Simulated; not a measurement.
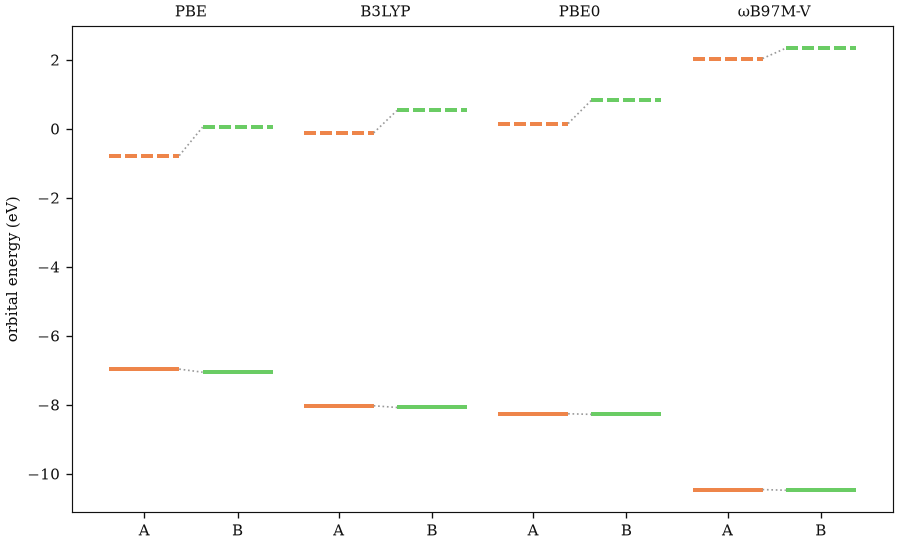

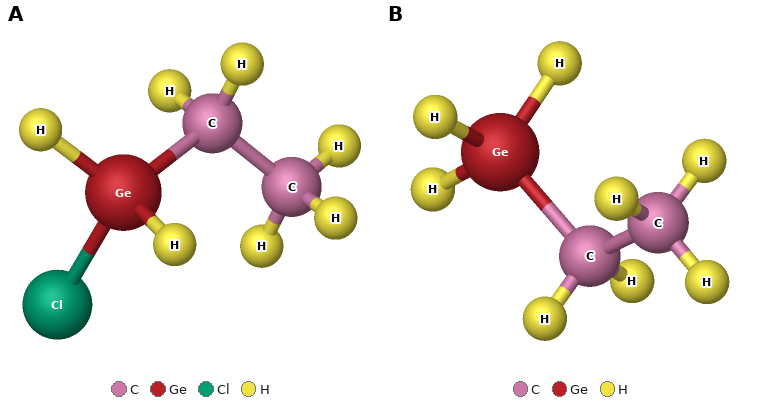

One change: A, C₂H₇ClGe (SMILES C[CH2][GeH2][Cl]), becomes B, C₂H₈Ge (SMILES C[CH2][GeH3]). Cl on Ge is replaced by H. HOMO (solid) and LUMO (dashed) computed in def2-TZVPP at PBE0-D4/def2-TZVP geometries, both minima by their frequencies, gas phase. Empty levels above zero depend strongly on the basis.

**What does the change do to HOMO and LUMO?**

PBE: the HOMO falls by 0.09 eV, the LUMO rises by 0.82 eV, and the separation goes from 6.19 to 7.10 eV. B3LYP: the HOMO falls by 0.05 eV, the LUMO rises by 0.65 eV, and the separation goes from 7.91 to 8.61 eV. PBE0: the HOMO falls by 0.02 eV, the LUMO rises by 0.68 eV, and the separation goes from 8.41 to 9.11 eV. ωB97M-V: the HOMO falls by 0.02 eV, the LUMO rises by 0.30 eV, and the separation goes from 12.49 to 12.81 eV.

**Do the functionals agree on the effect?**

They agree on the direction for both levels; the HOMO shift lies between −0.09 and −0.02 eV and the LUMO shift between 0.30 and 0.82 eV, while the separations themselves differ by up to 6.3 eV between functionals.

Known limits of this run: one conformer of each flexible molecule.
